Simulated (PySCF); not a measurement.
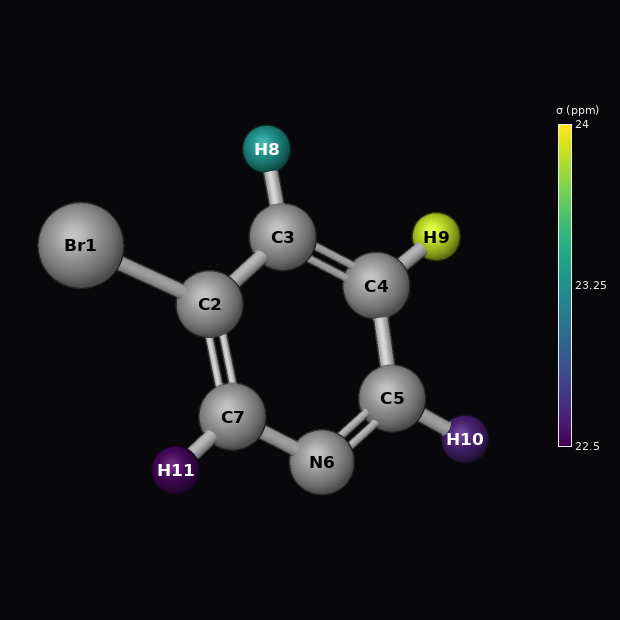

Atoms are coloured by their isotropic NMR shieldings (H only, the others grey). The computed structure is the end point of a PBE0-D3(BJ)/def2-SVP optimisation. No frequency run is at hand to confirm it as a minimum. Method: GIAO ωB97X-D/pcSseg-1 NMR shielding, non-relativistic, IEF-PCM chloroform (PySCF 2.14.0).

Question: Which H atom is the most shielded (lowest chemical shift)?

Answer: H9 (23.86 ppm).

Question: Which H atom is the least shielded (highest chemical shift)?

Answer: H11 (22.53 ppm).

Question: How wide is the range of H shifts?

Answer: 1.33 ppm.

List the isotropic NMR shieldings of the H atoms.

```
atom  σ (ppm)
  H8    23.26
  H9    23.86
 H10    22.64
 H11    22.53
```

The wB97X-D/pcSseg-1 NMR shielding run behind this (11 atoms in its input) took 23 s on one thread of Arm Neoverse V1, with a peak memory of 0.97 GiB. The host was shared with other jobs, which can slow a run.
